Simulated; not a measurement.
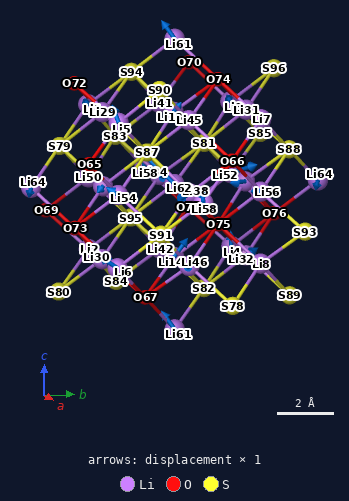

This is a relaxation of crystalline Li64O12S20 (a generated structure). The starting structure is drawn; blue arrows show the displacements (the part carried along by the change of the cell is left out), at their true length.

The picture is a ball-and-stick view of the atoms within 5.8 Å of the atom that moves most (axes of the cell of the calculation (origin shifted)), seen slightly off an axis.

Theory: DFT, PBEsol, PAW, plane waves. (plane-wave cutoff 420 eV; k-point mesh 1 × 1 × 1; mesh shifted by (0.25, 0.25, 0.25); no spin polarisation; cell relaxed at fixed shape; force threshold 0.03 eV/Å; at most 80 steps)

> What did the optimiser do to the structure, and how much energy did it gain?

The atom that moves furthest relative to the cell is a Li atom (1.83 Å along [−1 −1 1]). Largest moves by element: Li 1.83 Å, S 0.29 Å, O 0.25 Å. The volume changes by +4.7 %, with a = b = c 10.495 → 10.657 Å (+1.5 %). Near-neighbour distances that change, for instance: Li–O 2.316 → 4.194 Å, Li–O 2.288 → 3.680 Å, Li–S 4.342 → 2.953 Å, Li–S 4.330 → 2.944 Å. Bonds break: Li–O (2.23 → 3.25 Å), Li–O (2.25 → 3.10 Å), Li–O (2.26 → 3.19 Å), Li–O (2.27 → 3.05 Å). Bond angles that change, for instance: O–Li–S 110.0° → 143.2°, O–Li–S 109.0° → 138.7°, O–Li–S 112.5° → 137.7°. The space group stays P1 (No. 1). After 23 accepted moves (24 points after the start) the energy has fallen by 10.702 eV per cell of the calculation. The largest force component goes from 1.7 to 0.0023 eV/Å. Pressure: 3.64 GPa at the start and 0.01 GPa at the end. The line search rejected the trial step at point 18 of the run.

Run time: a run of the calculation behind this (96 atoms in its input) took 4.5 min (wall time) on 7 threads of Arm Neoverse V2. Launch command: `dft run in.yaml --threads 7 --pin off --max-ram 13300MiB --runs-dir r --events-out ev --progress --plain`. The host was shared with other jobs. The program was a development build.
